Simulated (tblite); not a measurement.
**C₆H₁₈AlN: frequency calculation**

System: C₆H₁₈AlN.
Method: GFN2-xTB harmonic vibrations, gas phase (tblite 0.8.0).

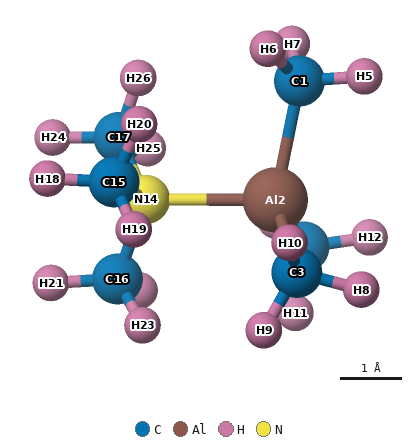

*The structure (ball-and-stick view, seen at a tilt; atoms are numbered from 1 in the order of the input). Sticks mark near contacts.*

### Input
```
{"job": {"kind": "ir", "xc": "GFN2-xTB", "basis": "xTB"}, "charge": 0, "multiplicity": 1}
C     -1.191871     1.622070     0.092861
Al     0.018820     0.023657     0.228128
C      1.957354     0.339293    -0.195879
C     -0.736653    -1.720239    -0.421570
H     -1.125714     1.981456    -0.940882
H     -0.964388     2.496061     0.713314
H     -2.253329     1.400168     0.250527
H      2.060963     0.237305    -1.282344
H      2.699486    -0.347536     0.225816
H      2.309765     1.351550     0.031606
H     -0.021134    -2.550081    -0.421313
H     -1.000086    -1.572155    -1.475252
H     -1.649304    -2.099859     0.050237
N      0.076050    -0.288036     2.340085
C      0.844599     0.782842     2.951828
C      0.706882    -1.568622     2.611669
C     -1.282553    -0.284338     2.856142
H      0.868725     0.691644     4.043721
H      1.861250     0.758786     2.567025
H      0.400590     1.738209     2.680401
H      0.818409    -1.743648     3.687862
H      0.104927    -2.364284     2.179617
H      1.687205    -1.588509     2.140143
H     -1.309287    -0.507316     3.929020
H     -1.867954    -1.027873     2.318701
H     -1.729405     0.691430     2.681458
```

The first line tells a small driver script what to run in tblite; the rest is the geometry in Å.

Launch command:
```bash
OMP_NUM_THREADS=1 python <driver script> task.json out
```

### What the program printed
```
mode    cm-1     km/mol
  1      55.6      0.01
  2      95.2      0.09
  3      98.6      0.06
  4     104.8      0.17
  5     120.5      0.86
  6     121.1      0.84
  7     143.8      0.03
  8     144.8      0.06
  9     161.8      1.26
 10     162.6      1.19
 11     169.4      4.35
 12     208.0      2.70
 13     230.8      3.62
 14     258.6      0.00
 15     261.1      0.01
 16     421.9      0.28
 17     423.9      0.27
 18     474.2     10.34
 19     475.7      5.54
 20     494.5      3.48
 21     495.9      3.90
 22     501.4     14.84
 23     537.3     39.16
 24     538.1     39.28
 25     635.7    349.95
 26     672.9    317.93
 27     673.5    317.73
 28     887.1     33.39
 29    1019.3      0.00
 30    1041.5      9.26
 31    1042.3      9.02
 32    1080.6      7.18
 33    1081.0      6.93
 34    1219.4      5.88
 35    1265.3      1.34
 36    1265.9      1.35
 37    1348.7     11.47
 38    1348.8     11.26
 39    1349.6      2.35
 40    1404.0      0.85
 41    1404.2      0.86
 42    1426.6      3.50
 43    1457.8      0.16
 44    1471.0      3.83
 45    1471.2      4.18
 46    1473.1      4.78
 47    1473.6      5.45
 48    1486.7      2.72
 49    1487.2      2.45
 50    1490.7     24.47
 51    1491.8      1.91
 52    1502.0      5.07
 53    1503.0      1.58
 54    1503.7      1.75
 55    2906.9     25.73
 56    2908.0     19.56
 57    2909.5      2.75
 58    2915.2    202.14
 59    2915.4    125.58
 60    2916.9    133.78
 61    2924.0     10.46
 62    2925.0     10.10
 63    2929.9     60.71
 64    2932.0     71.05
 65    2933.3     61.19
 66    2935.7    104.43
 67    3024.6      7.76
 68    3028.0     12.60
 69    3029.7     15.10
 70    3038.0      3.32
 71    3040.5     25.31
 72    3040.9     25.57
ZPE 585.763  H(298)-E 628.434  G(298)-E 482.307 kJ/mol  S 490.11 J/(mol K)
```

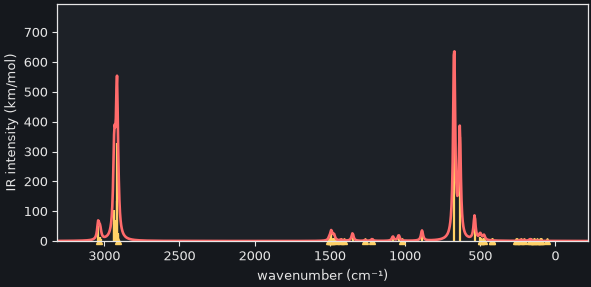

*Harmonic infrared spectrum, unscaled: sticks (degenerate modes added up, dark ones marked on the axis) with a Lorentzian envelope of 16 cm⁻¹ full width, scaled to the tallest stick.*

72 modes from 56 to 3041 cm⁻¹, none imaginary. The strongest line is at 673 cm⁻¹ (636 km/mol).

### Results in brief

| quantity | value |
| --- | --- |
| outcome | converged |
| total energy | −707.2292 eV |
| zero-point energy | 140.0010 kcal/mol |
| hardware | 1 CPU thread, shared host |
| wall time | 1.5 s |
| peak memory | 0.42 GiB |

Hardware: one thread of Arm Neoverse V1. The machine was shared with other jobs.
